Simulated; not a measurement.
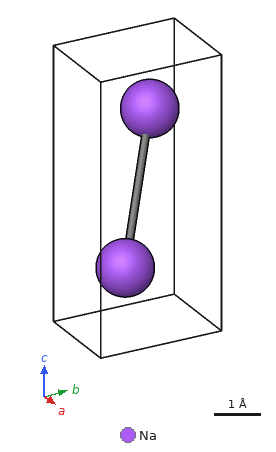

Solid Na (built on the hcp type) (coarse preliminary run), before the relaxation. A ball-and-stick model of the cell of the calculation, seen slightly off an axis.

Theory: DFT PBE, scalar-relativistic, plane waves, PAW.

Input
```yaml
crystal:
  lattice:
    - [3.7682404875, 0.0, 0.0]
    - [-1.8841202437, 3.2633919897, 0.0]
    - [0.0, 0.0, 6.1547927962]
  atoms:
    - { symbol: Na, position: [0.3333333333, 0.6666666667, 0.75] }
    - { symbol: Na, position: [0.6666666667, 0.3333333333, 0.25] }
basis:
  ecutwfc: 600
  ecutrho_ratio: 5
kpoints:
  mp_grid: { grid: [6, 6, 4] }
hamiltonian:
  xc: pbe
scf:
  occupations: { method: gaussian, width: 0.05 }
output:
  forces: true
  stress: true
  eigenvalues: true
relax:
  f_tol: 0.03
  max_steps: 60
  cell: { stress_tol: 0.3 }
```

**Predict the outcome.**

After 2 accepted moves (3 points after the start) the energy has fallen by 5.3 meV per cell of the calculation. All forces vanish by symmetry, so only the cell relaxes. The pressure goes from −0.16 to −0.01 GPa. At 1 point the geometry stayed and the basis and grid were re-selected for the new cell (energy shift of less than 0.05 meV per cell of the calculation at most each time). No atom moves by more than 0.005 Å relative to the cell. The volume changes by −2.1 %, with a = b 3.768 → 3.790 Å (+0.6 %), c 6.155 → 5.956 Å (−3.2 %). Near-neighbour distances that change, for instance: Na1–Na2 3.769 → 3.696 Å, Na1–Na1 3.768 → 3.790 Å. The space group stays P6_3/mmc (No. 194). The run took of the order of 4 core-seconds on a shared host.

Final geometry:

```xyz
2
Lattice="3.7900 0.0000 0.0000 -1.8950 3.2822 0.0000 0.0000 0.0000 5.9564" Properties=species:S:1:pos:R:3 pbc="T T T"
Na    0.0000    2.1881    4.4673
Na    1.8950    1.0941    1.4891
```

The end point in the same view:

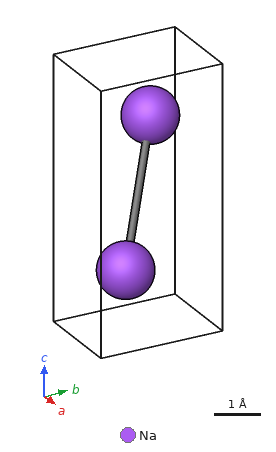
